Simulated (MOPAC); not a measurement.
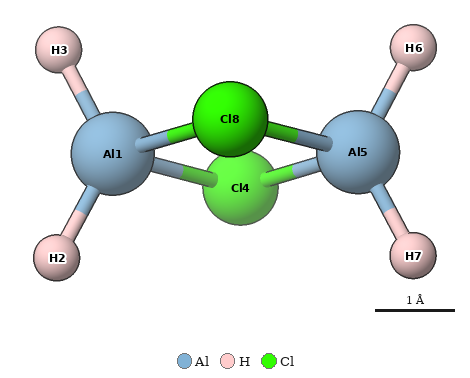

**Figure 1.** The input geometry (ball-and-stick view, seen at a tilt; atoms are numbered from 1 in the order of the input). Sticks mark near contacts. Bond lengths as drawn: Al–Cl 2.19 Å and Al–H 1.54 Å.

**Property calculation, with input and output: Al$_{2}$H$_{4}$Cl$_{2}$**

- system: Al$_{2}$H$_{4}$Cl$_{2}$
- method: PM3, closed shell, COSMO solvent dichloromethane (MOPAC 23.2.5)

The geometry comes from this level: GFN2-xTB.

Input file (al2cl2h4.mop)
```
1SCF BONDS EPS=8.93 MULLIK PM3 AUX(PRECISION=6) THREADS=1
properties of Al2Cl2H4

Al -0.131810 1 -0.929180 1 -1.241440 1
H -0.384750 1 -0.254030 1 -2.602320 1
H 0.007630 1 -2.442550 1 -0.993460 1
Cl -1.526110 1 -0.095520 1 0.232620 1
Al 0.130510 1 0.928740 1 1.241850 1
H 0.385690 1 0.243070 1 2.597010 1
H -0.004420 1 2.444960 1 1.004740 1
Cl 1.523240 1 0.104510 1 -0.239000 1
```

Machine: 1 thread of AMD EPYC (Zen 4), 64 GiB of memory available, shared host.

Run as:
```bash
mopac al2cl2h4.mop
```

Output
```
MOPAC v23.2.5
PM3 CALCULATION RESULTS

 *  PM3        - The PM3 Hamiltonian to be used
 *  EPS=8.93   - USE COSMO IMPLICIT SOLVATION MODEL
 *  1SCF       - DO 1 SCF AND THEN STOP
 *  THREADS=1  - MULTI-THREADING NOT USED
 *  AUX        - OUTPUT AUXILIARY INFORMATION
 *  BONDS      - FINAL BOND-ORDER MATRIX TO BE PRINTED
 *  MULLIK     - THE MULLIKEN ANALYSIS TO BE PERFORMED
1SCF BONDS EPS=8.93 MULLIK PM3 AUX(PRECISION=6) THREADS=1
 properties of Al2Cl2H4

   ATOM   CHEMICAL          X               Y               Z
  NUMBER   SYMBOL      (ANGSTROMS)     (ANGSTROMS)     (ANGSTROMS)

     1      Al         -0.13181000  *  -0.92918000  *  -1.24144000  *
     2       H         -0.38475000  *  -0.25403000  *  -2.60232000  *
     3       H          0.00763000  *  -2.44255000  *  -0.99346000  *
     4      Cl         -1.52611000  *  -0.09552000  *   0.23262000  *
     5      Al          0.13051000  *   0.92874000  *   1.24185000  *
     6       H          0.38569000  *   0.24307000  *   2.59701000  *
     7       H         -0.00442000  *   2.44496000  *   1.00474000  *
     8      Cl          1.52324000  *   0.10451000  *  -0.23900000  *

          CARTESIAN COORDINATES

    NO.       ATOM           X           Y           Z

     1        Al         -0.1318     -0.9292     -1.2414
     2         H         -0.3848     -0.2540     -2.6023
     3         H          0.0076     -2.4425     -0.9935
     4        Cl         -1.5261     -0.0955      0.2326
     5        Al          0.1305      0.9287      1.2418
     6         H          0.3857      0.2431      2.5970
     7         H         -0.0044      2.4450      1.0047
     8        Cl          1.5232      0.1045     -0.2390

           Empirical Formula: H4 Al2 Cl2  =     8 atoms

      MOLECULAR POINT GROUP   :   D2h

      RHF CALCULATION, NO. OF DOUBLY OCCUPIED LEVELS = 12

 -------------------------------------------------------------------------------
 1SCF BONDS EPS=8.93 MULLIK PM3 AUX(PRECISION=6) THREADS=1
 properties of Al2Cl2H4

     1SCF WAS SPECIFIED, SO BFGS WAS NOT USED
     SCF FIELD WAS ACHIEVED

                              PM3 CALCULATION

          FINAL HEAT OF FORMATION =        -38.17260 KCAL/MOL =    -159.71416 KJ/MOL
          VAN DER WAALS AREA      =        138.91 SQUARE ANGSTROMS

          DIELECTRIC ENERGY       =         -0.19372 EV
          COSMO AREA              =        138.91 SQUARE ANGSTROMS
          COSMO VOLUME            =        137.70 CUBIC ANGSTROMS

          IONIZATION POTENTIAL    =         10.663687 EV
          HOMO LUMO ENERGIES (EV) =        -10.664 -2.249
          NO. OF FILLED LEVELS    =         12
          MOLECULAR WEIGHT        =        128.9007         POINT GROUP:  D2h

          MOLECULAR DIMENSIONS (Angstroms)

            Atom       Atom       Distance
            H     7    H     3     5.28022
            H     6    H     2     4.68918
           Cl     4   Cl     8     3.09208

          SCF CALCULATIONS        =          2

          WALL-CLOCK TIME         =      0.008 SECONDS
          COMPUTATION TIME        =      0.008 SECONDS

   ATOM   CHEMICAL          X               Y               Z
  NUMBER   SYMBOL      (ANGSTROMS)     (ANGSTROMS)     (ANGSTROMS)

     1      Al         -0.13181000  *  -0.92918000  *  -1.24144000  *
     2       H         -0.38475000  *  -0.25403000  *  -2.60232000  *
     3       H          0.00763000  *  -2.44255000  *  -0.99346000  *
     4      Cl         -1.52611000  *  -0.09552000  *   0.23262000  *
     5      Al          0.13051000  *   0.92874000  *   1.24185000  *
     6       H          0.38569000  *   0.24307000  *   2.59701000  *
     7       H         -0.00442000  *   2.44496000  *   1.00474000  *
     8      Cl          1.52324000  *   0.10451000  *  -0.23900000  *

                             CARTESIAN COORDINATES

   1   Al       -0.131810000    -0.929180000    -1.241440000
   2    H       -0.384750000    -0.254030000    -2.602320000
   3    H        0.007630000    -2.442550000    -0.993460000
   4   Cl       -1.526110000    -0.095520000     0.232620000
   5   Al        0.130510000     0.928740000     1.241850000
   6    H        0.385690000     0.243070000     2.597010000
   7    H       -0.004420000     2.444960000     1.004740000
   8   Cl        1.523240000     0.104510000    -0.239000000

           Empirical Formula: H4 Al2 Cl2  =     8 atoms

      MOLECULAR POINT GROUP   :   D2h

                  EIGENVALUES
 -58.08938 -56.63070 -14.32378 -14.22645 -14.13440 -13.58325 -12.12912 -12.07154
 -12.03881 -11.88254 -11.74333 -10.66369  -2.24911  -1.79735  -1.20568  -0.61580
   0.20316   0.47174   2.70901   2.83263

              NET ATOMIC CHARGES AND DIPOLE CONTRIBUTIONS

  ATOM NO.   TYPE          CHARGE      No. of ELECS.   s-Pop       p-Pop
    1         Al           0.530288        2.4697     0.45346     2.01626
    2          H          -0.175072        1.1751     1.17507
    3          H          -0.175183        1.1752     1.17518
    4         Cl          -0.180134        7.1801     1.93120     5.24894
    5         Al           0.529783        2.4702     0.45351     2.01671
    6          H          -0.175477        1.1755     1.17548
    7          H          -0.175212        1.1752     1.17521
    8         Cl          -0.178993        7.1790     1.93120     5.24780
 DIPOLE           X         Y         Z       TOTAL
 POINT-CHG.     0.003    -0.004    -0.008     0.010
 HYBRID        -0.002     0.002     0.001     0.003
 SUM            0.001    -0.003    -0.007     0.007

          ATOMIC ORBITAL ELECTRON POPULATIONS

     Atom    s        px        py        pz
    1 Al   0.45346   0.33999   0.88985   0.78642
    2  H   1.17507
    3  H   1.17518
    4 Cl   1.93120   1.77928   1.80558   1.66408
    5 Al   0.45351   0.34038   0.89250   0.78383
    6  H   1.17548
    7  H   1.17521
    8 Cl   1.93120   1.77942   1.80501   1.66337

          BONDING CONTRIBUTION OF EACH M.O.

  0.3085  0.2679  1.0085  0.8406  1.6276  1.6248  0.0373  1.8151  1.9378  0.4989
  1.8860  0.8730 -1.6740 -0.8309 -1.2515 -1.7752 -2.1895 -2.2189 -1.3478 -1.4383

            (VALENCIES)   BOND ORDERS

     1 Al     (3.124)     2  H 0.917     3  H 0.917     8 Cl 0.617     4 Cl 0.617     5 Al 0.044

     2  H     (0.969)     1 Al 0.917     3  H 0.028

     3  H     (0.969)     1 Al 0.917     2  H 0.028

     4 Cl     (1.300)     5 Al 0.617     1 Al 0.617     8 Cl 0.032

     5 Al     (3.125)     6  H 0.917     7  H 0.917     8 Cl 0.618     4 Cl 0.617     1 Al 0.044

     6  H     (0.969)     5 Al 0.917     7  H 0.028

     7  H     (0.969)     5 Al 0.917     6  H 0.028

     8 Cl     (1.301)     5 Al 0.618     1 Al 0.617     4 Cl 0.032

           MULLIKEN POPULATION ANALYSIS

        MULLIKEN POPULATIONS AND CHARGES

      NO.  ATOM   POPULATION      CHARGE
        1   Al     2.067509      0.932491
        2    H     1.237631     -0.237631
        3    H     1.237927     -0.237927
        4   Cl     7.457067     -0.457067
        5   Al     2.068057      0.931943
        6    H     1.238351     -0.238351
        7    H     1.237734     -0.237734
        8   Cl     7.455724     -0.455724

 *                    *
 * JOB ENDED NORMALLY *
 *                    *

 TOTAL JOB TIME:             0.02 SECONDS

 == MOPAC DONE ==
```

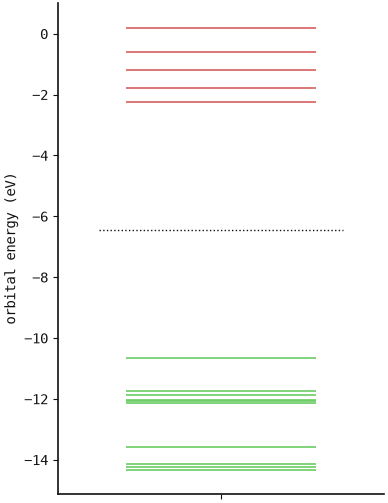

**Figure 2.** Orbital energies near the frontier; the dotted line parts filled from empty levels, and levels within 0.02 eV of each other stand side by side. Highest filled −10.66 eV, lowest empty −2.25 eV, 8.41 eV apart.

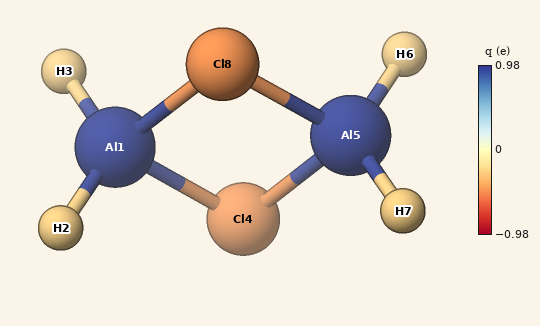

**Figure 3.** Mulliken charges, as the colour of each atom (ball-and-stick view, seen at a tilt; atoms are numbered from 1 in the order of the input). By element: Al +0.93, H −0.24 and Cl −0.46 e.

Key numbers

- outcome: converged
- heat of formation: −38.17 kcal/mol
- basis functions: 20
- HOMO: −10.66 eV
- LUMO: −2.25 eV
- dipole moment: 0.01 D
- peak memory: 0.16 GiB

MOPAC's energies along a path are heats of formation.
